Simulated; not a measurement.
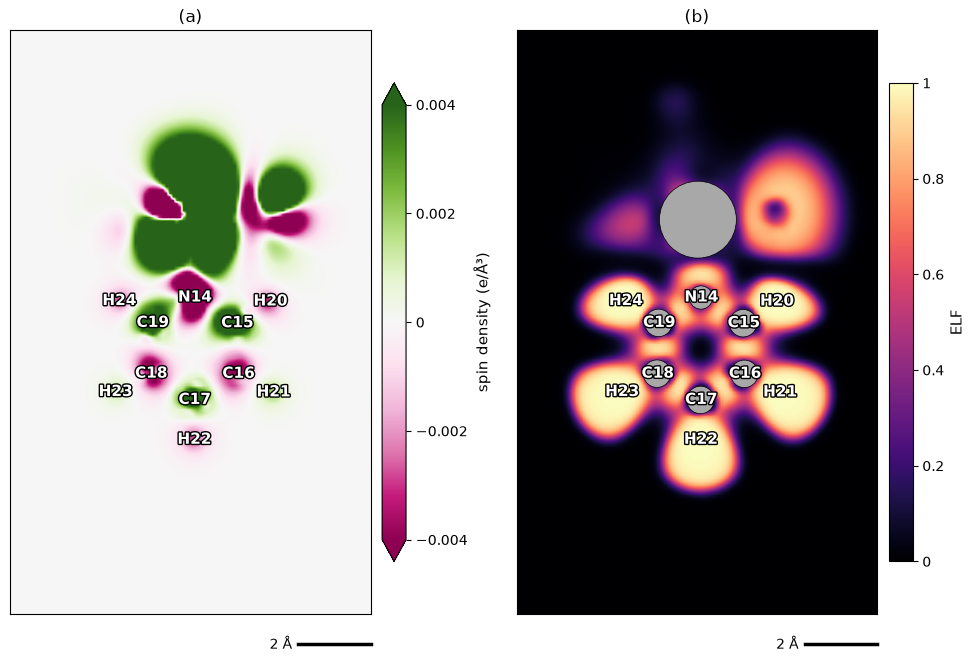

*C10H10Cl2MoN (MoCpCl2(py)) (doublet). (a) spin density (α minus β); (b) electron localisation function on the plane of atoms C16, C15 and H20. Grey discs cover the atomic cores in the ELF map.*

Geometry: r2SCAN-D4/def2-SVP; ⟨S²⟩ = 0.81, above the pure value of 0.75; core potentials replace the inner electrons of Mo.

These are results of UKS PBE0-D4/def2-TZVP, not measurements.

```xyz
24

Mo    0.3856    1.4233    0.2455
C    -0.3703    0.4570    2.0368
C    -0.2325    1.8737    2.3230
C     1.1604    2.2077    2.3475
C     1.8861    1.0310    2.0555
C     0.9778   -0.0475    1.8599
H    -1.2812   -0.1406    2.0884
H    -1.0534    2.5685    2.5022
H     1.5855    3.1982    2.5084
H     2.9646    0.9778    1.9049
H     1.2509   -1.0795    1.6408
Cl    2.3747    1.4131   -1.0558
Cl   -1.3070    2.8010   -0.6108
N    -0.2671   -0.1823   -1.0524
C    -1.5477   -0.3172   -1.4742
C    -2.0082   -1.4571   -2.1209
C    -1.1307   -2.5248   -2.3410
C     0.1909   -2.3850   -1.9197
C     0.5909   -1.2026   -1.3005
H    -2.2021    0.5346   -1.2765
H    -3.0517   -1.5019   -2.4411
H    -1.4705   -3.4384   -2.8356
H     0.9267   -3.1773   -2.0773
H     1.6282   -1.0318   -1.0071
```

What does the map show?

- The plane passes through N, C and H nuclei.
- C–N (1.36 Å): the ELF peaks at about 0.90 between the atoms, as expected for a covalent bond.
- C–C (1.39 Å): the ELF peaks at about 0.95 between the atoms, as expected for a covalent bond.
- C–H (1.09 Å): the ELF climbs to about 1 towards the hydrogen, as it does in any bond to H (a covalent bond by its length).
- The unpaired spin (1 electron) lies mostly on Mo1 (about 0.8), in electrons by Hirshfeld's partition.

Time and hardware: the PBE0-D4/def2-TZVP single point behind this (24 atoms in its input) took 15 s (wall time) on one NVIDIA H100 GPU, with 2 threads of AMD EPYC 7R13. Launch command: `dft run in.yaml --threads 2 --pin off --events-out ev --progress --plain --max-ram 32768MiB --backend cuda --devices 0, --max-vram 18GiB`. The host and GPU were shared, and the program was a development build.
